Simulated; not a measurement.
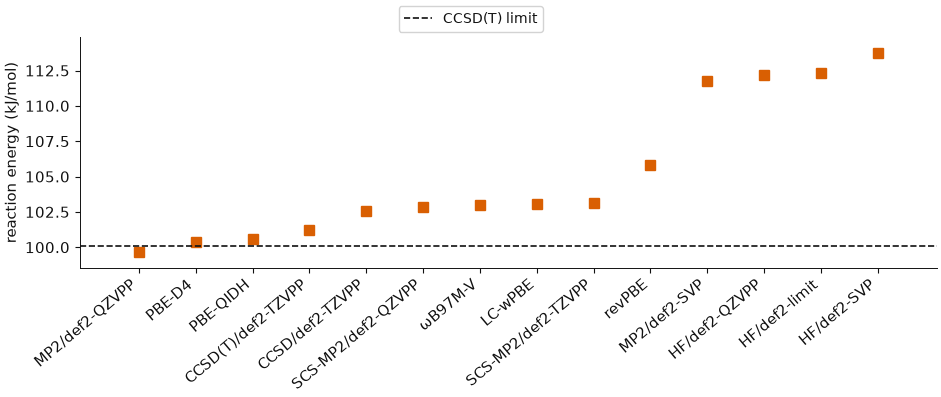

Electronic reaction energy of AlNH₃SF ([NH2][Al]([F])[SH]) + NH₃ (N) → AlN₂H₅S ([NH2][Al]([NH2])[SH]) + HF (F) (SMILES in brackets) at several levels (functionals in def2-TZVPP unless a basis is named), isolated molecules at PBE0-D4 triple-zeta geometries, minima by their frequencies, no zero-point or thermal terms. The line is frozen-core CCSD(T) at the basis limit (MP2 extrapolated from triple and quadruple zeta, plus CCSD(T) less MP2 in a smaller set). PBE-QIDH holds a correlation term that converges slowly with the basis, so part of the distance to the limit is basis error. No dispersion term is added to PBE-QIDH, LC-wPBE and revPBE. The distance of MP2/def2-QZVPP, CCSD(T)/def2-TZVPP, CCSD/def2-TZVPP, SCS-MP2/def2-QZVPP, SCS-MP2/def2-TZVPP, MP2/def2-SVP and HF/def2-SVP to the limit includes basis error.

Question: What range do the values span, the line included?

Answer: From 99.7 kJ/mol (MP2/def2-QZVPP) to 113.7 kJ/mol (HF/def2-SVP).

Question: Give the values.

Answer:
```
             level  kJ/mol  less CCSD(T) limit
    MP2/def2-QZVPP    99.7                −0.4
            PBE-D4   100.4                 0.3
          PBE-QIDH   100.6                 0.5
CCSD(T)/def2-TZVPP   101.2                 1.1
   CCSD/def2-TZVPP   102.5                 2.5
SCS-MP2/def2-QZVPP   102.8                 2.8
           ωB97M-V   103.0                 2.9
           LC-wPBE   103.1                 3.0
SCS-MP2/def2-TZVPP   103.2                 3.1
            revPBE   105.8                 5.7
      MP2/def2-SVP   111.7                11.6
     HF/def2-QZVPP   112.2                12.1
     HF/def2-limit   112.3                12.2
       HF/def2-SVP   113.7                13.6
     CCSD(T) limit   100.1                 0.0
```
